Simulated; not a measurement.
# Calculations on CH7NOSSi2

## 1. Relaxation

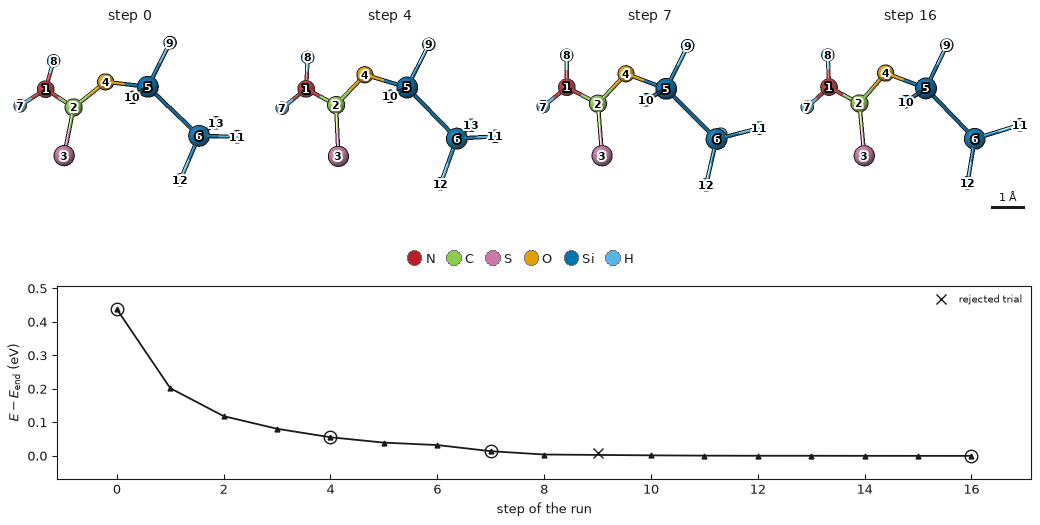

Frames of a relaxation of CH$_{7}$NOSSi$_{2}$, marked on the history of the run. The picture is a ball-and-stick view, seen at a tilt.

The run was meant to prepare an end point of a later path (torsion) calculation, from a guessed geometry; whether the relaxed structure still is that end point isn't judged here.

Computed with RKS PBE0/6-31G*. (no spin polarisation; force threshold 0.015 eV/Å; at most 40 steps)

What happens along the run?

Answer. The largest move after the best rigid fit is that of H13, 0.93 Å. Largest moves by element: H 0.93 Å, S 0.72 Å, O 0.27 Å, C 0.24 Å, Si 0.16 Å, N 0.12 Å. Some distances before and after: S3–Si5 3.418 → 3.064 Å, O4–Si5 1.640 → 1.733 Å, Si5–H9 1.537 → 1.490 Å, Si6–H13 1.534 → 1.489 Å. Bond angles that change, for instance: C2–O4–Si5 134.7° → 118.4°, O4–Si5–H9 110.0° → 98.4°, H9–Si5–H10 103.3° → 108.2°. Among other motions, groups turn about Si5–Si6 by about 40°. Over 15 accepted moves (16 points after the start) the energy falls by 0.438 eV. Largest force component: 3.2 eV/Å at the start, 0.0055 eV/Å at the end. The line search rejected the trial step at point 9 of the run, counted from 0. The run took 63 s on 2 threads of Intel(R) Xeon(R) Platinum 8488C (Sapphire Rapids), with other jobs on the host, peak memory 0.32 GiB. From step 0 to 4: S3 moves most (0.47 Å), energy −0.382 eV. From step 4 to 7: H atoms move most (0.44 Å), energy −0.042 eV. From step 7 to 16: H13 moves most (0.34 Å), energy −0.014 eV.

```tsv
step	E − E(0), eV	largest force component, eV/Å	note
0	0.0000	3.1655	
1	-0.2359	1.5430	
2	-0.3194	0.5959	
3	-0.3571	0.3196	
4	-0.3825	0.3287	
5	-0.3985	0.1978	
6	-0.4057	0.1349	
7	-0.4240	0.0730	
8	-0.4340	0.0721	
9	-0.4285	0.2525	rejected
10	-0.4365	0.1037	
11	-0.4373	0.0980	
12	-0.4377	0.0295	
13	-0.4377	0.0230	
14	-0.4379	0.0269	
15	-0.4380	0.0215	
16	-0.4380	0.0055
```

## 2. Relaxation

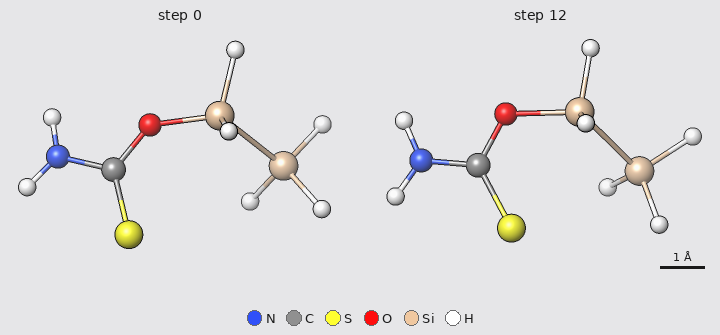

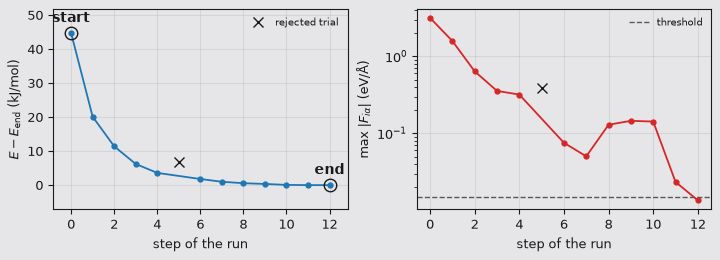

First and last geometry of a relaxation of CH7NOSSi2, with the history of the run. Style: ball-and-stick. Shown at a tilt.

The run was meant to prepare an end point of a later path (torsion) calculation, from a guessed geometry; whether the relaxed structure still is that end point isn't judged here.

These are results of RKS PBE0/6-31G* in the program, not measurements. Set-up: no spin polarisation; force threshold 0.015 eV/Å; at most 40 steps.

> Did the run converge, and what did it change?

It converged. The energy falls by 44.7 kJ/mol in 11 accepted moves (12 points after the start). Largest force component: 3.2 eV/Å at the start, 0.013 eV/Å at the end. The line search rejected the trial step at point 5 of the run, counted from 0. The atom that moves furthest after the best rigid fit is an H atom (0.62 Å). Largest moves by element: H 0.62 Å, S 0.61 Å, O 0.27 Å, Si 0.16 Å, C 0.16 Å, N 0.14 Å. Some distances before and after: S–Si 3.418 → 3.064 Å, O–Si 1.640 → 1.733 Å, H–Si 1.534 → 1.486 Å, C–N 1.382 → 1.337 Å. Among the angles between lasting bonds that change: C–O–Si 134.7° → 118.4°, O–Si–H 110.0° → 98.4°, H–Si–H 103.3° → 108.3°. Among other motions, groups turn about Si–Si by about 20°. Cost: 49 s on 2 threads of Intel(R) Xeon(R) Platinum 8488C (Sapphire Rapids), with other jobs on the host, peak memory 0.31 GiB.

## 3. Path

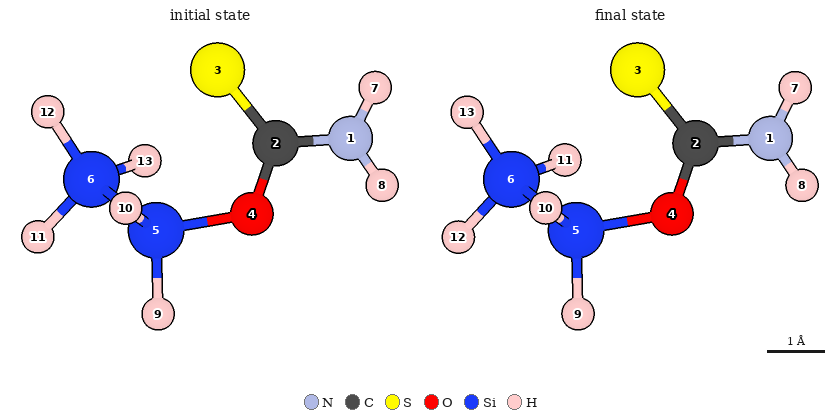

The two relaxed end points of a path for CH7NOSSi2. A ball-and-stick model, seen at a tilt.

The calculation used an electronic-structure code, RKS PBE0/6-31G*.

Input
```yaml
crystal:
  periodic: [false, false, false]
  atoms:
    - { symbol: "N", position_ang: [0.475375, -2.659132, -0.73237] }
    - { symbol: C, position_ang: [0.577011, -1.349865, -0.478912] }
    - { symbol: S, position_ang: [1.221891, -0.229229, -1.533285] }
    - { symbol: O, position_ang: [0.103598, -1.028568, 0.718085] }
    - { symbol: Si, position_ang: [0.199265, 0.625701, 1.22605] }
    - { symbol: Si, position_ang: [-0.941138, 2.11041, -0.173667] }
    - { symbol: H, position_ang: [0.799616, -3.02263, -1.612923] }
    - { symbol: H, position_ang: [0.081987, -3.281123, -0.042039] }
    - { symbol: H, position_ang: [-0.478556, 0.486533, 2.545578] }
    - { symbol: H, position_ang: [1.62006, 0.985939, 1.46857] }
    - { symbol: H, position_ang: [-1.736758, 3.053895, 0.673251] }
    - { symbol: H, position_ang: [-0.004387, 2.908742, -1.006158] }
    - { symbol: H, position_ang: [-1.897466, 1.364527, -1.03738] }
basis:
  gaussian: { orbitals: "6-31G*" }
hamiltonian:
  xc: pbe0
neb:
  order_check: false
  images: 9
  f_tol: 0.03
  max_iterations: 39
  initial_path: idpp
  final_atoms:
    - { symbol: "N", position_ang: [0.28801043, -2.718054, -0.60119414] }
    - { symbol: C, position_ang: [0.46032606, -1.39917578, -0.46296236] }
    - { symbol: S, position_ang: [0.96161897, -0.37689204, -1.68228812] }
    - { symbol: O, position_ang: [0.18629865, -0.98054488, 0.76583364] }
    - { symbol: Si, position_ang: [0.40365185, 0.69946332, 1.13116638] }
    - { symbol: Si, position_ang: [-0.9051012, 2.12672675, -0.17870226] }
    - { symbol: H, position_ang: [0.46428223, -3.15356341, -1.49102124] }
    - { symbol: H, position_ang: [-0.00600235, -3.27657936, 0.18617008] }
    - { symbol: H, position_ang: [-0.05991106, 0.67560969, 2.54697274] }
    - { symbol: H, position_ang: [1.85366098, 1.02263998, 1.12137831] }
    - { symbol: H, position_ang: [-1.99449605, 1.35783126, -0.84083764] }
    - { symbol: H, position_ang: [-1.54549952, 3.14513541, 0.71159336] }
    - { symbol: H, position_ang: [-0.08634099, 2.84260306, -1.19130874] }
```

Launched with:
```bash
dft run input.yaml --threads 2 --pin off --max-ram 3072MiB --backend cpu --events-out ev --progress --plain --runs-dir out
```

Predict the minimum-energy path and its barrier.

The two ends have the same energy, and the highest point, image 5, lies 0.069 eV above the start. The motion is a rotation about the Si5–Si6 bond by about 120°. No bond forms or breaks between the ends. Bond angles that change up to the highest image, for instance: Si5–Si6–H13 110.0° → 115.0°, Si5–Si6–H12 111.7° → 106.8°. The band is converged. At the top, the vibrational analysis gives one imaginary mode (96i cm⁻¹), as a transition state must have.

Energies of the converged images:

| image | path (Å) | E (eV) |
| --- | --- | --- |
| 0 | 0.00 | 0.000 |
| 1 | 0.47 | 0.010 |
| 2 | 0.94 | 0.032 |
| 3 | 1.41 | 0.054 |
| 4 | 1.88 | 0.066 |
| 5 | 2.35 | 0.069 |
| 6 | 2.86 | 0.062 |
| 7 | 3.36 | 0.048 |
| 8 | 3.87 | 0.029 |
| 9 | 4.37 | 0.010 |
| 10 | 4.88 | 0.000 |

The geometry at the top of the path:

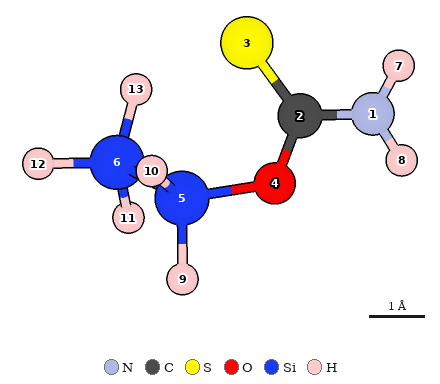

The run took 3.8 min on 2 threads of Intel(R) Xeon(R) Platinum 8488C (Sapphire Rapids), on a shared host, peak memory 0.32 GiB.
